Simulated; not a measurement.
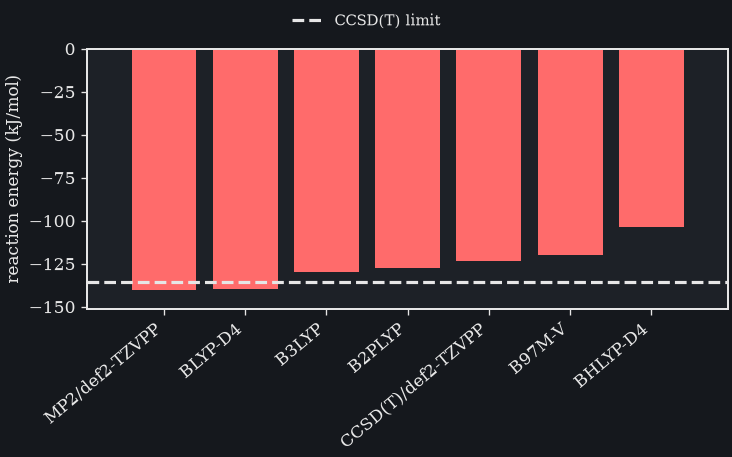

Electronic reaction energy of C₃H₁₀Ge ([CH3][GeH]([CH3])[CH3]) + F ([F]) [doublet] → C₃H₉Ge ([CH2][GeH]([CH3])[CH3]) [doublet] + HF (F) (SMILES in brackets) at several levels (functionals in def2-TZVPP unless a basis is named), isolated molecules at PBE0-D4 triple-zeta geometries, minima by their frequencies, no zero-point or thermal terms. The line is frozen-core CCSD(T) at the basis limit (MP2 extrapolated from triple and quadruple zeta, plus CCSD(T) less MP2 in a smaller set). B2PLYP holds a correlation term that converges slowly with the basis, so part of the distance to the limit is basis error. No dispersion term is added to B3LYP and B2PLYP. The distance of MP2/def2-TZVPP and CCSD(T)/def2-TZVPP to the limit includes basis error. The limit lies 11.8 kJ/mol from CCSD(T)/def2-TZVPP, so the line itself is uncertain by a part of that.

**What do zero-point energy and temperature add?**

Zero-point change −11.7 kJ/mol; at 298.15 K and 1 bar the CCSD(T) limit plus thermal terms gives an enthalpy of reaction of −144.0 and a free energy of −155.1 kJ/mol (harmonic PBE0-D4 modes, ideal gas).

**Give the values.**

| level | kJ/mol | less CCSD(T) limit |
| --- | --- | --- |
| MP2/def2-TZVPP | −140.3 | −4.9 |
| BLYP-D4 | −139.5 | −4.1 |
| B3LYP | −129.7 | 5.7 |
| B2PLYP | −127.6 | 7.8 |
| CCSD(T)/def2-TZVPP | −123.6 | 11.8 |
| B97M-V | −120.1 | 15.3 |
| BHLYP-D4 | −103.8 | 31.6 |
| CCSD(T) limit | −135.4 | 0.0 |

Caveats: no scalar relativity up to krypton; outer-core shells are correlated without core-valence functions, which makes the correlated values less sure.
